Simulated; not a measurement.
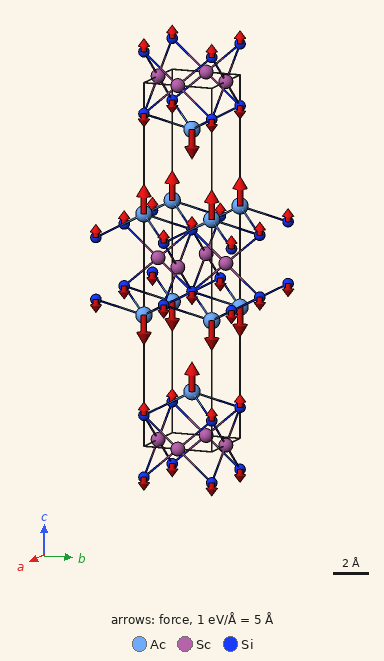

Starting geometry of crystalline AcScSi (built on the LaScSi-type type) (coarse preliminary run) with the computed forces as red arrows. A ball-and-stick model of the conventional cell (2 times the calculation's cell), seen slightly off an axis. Lengths and directions refer to the drawn axes.

Case: volume 33.143 Å^3/atom.

Computed with DFT PBE, scalar-relativistic, plane waves, PAW. Set-up: plane-wave cutoff 600 eV; k-point mesh 6 × 6 × 6; occupations gaussian; smearing width 0.05 eV; no spin polarisation; cell relaxed at fixed volume; force threshold 0.04 eV/Å; at most 40 steps.

### What follows when this structure is relaxed?

It isn't relaxed: the largest force vector, on Ac atoms, is 0.36 eV/Å. The atoms end up moving mostly along the starting forces (cosine between the two patterns 1.00). After 3 accepted moves (4 points after the start) the energy has fallen by 13.1 meV per atom. Largest force component: 0.36 eV/Å at the start, 0.003 eV/Å at the end. The pressure goes from 0.01 to −2.44 GPa. At 1 point the geometry stayed and the basis and grid were re-selected for the new cell (energy shift of less than 0.05 meV per atom at most each time). The largest moves relative to the cell, 0.16 Å, are those of Ac atoms. By element the largest moves are Ac 0.16 Å, Si 0.09 Å. Sc stays in place. The drawn cell changes at constant volume: a = b 4.286 → 4.370 Å (+2.0 %), c 21.646 → 20.825 Å (−3.8 %). Among the contacts that change: Ac–Si 3.249 → 3.315 Å, Sc–Sc 3.031 → 3.090 Å, Sc–Si 2.828 → 2.871 Å. The space group stays I4/mmm (No. 139). The run took of the order of 90 core-seconds on a shared host.
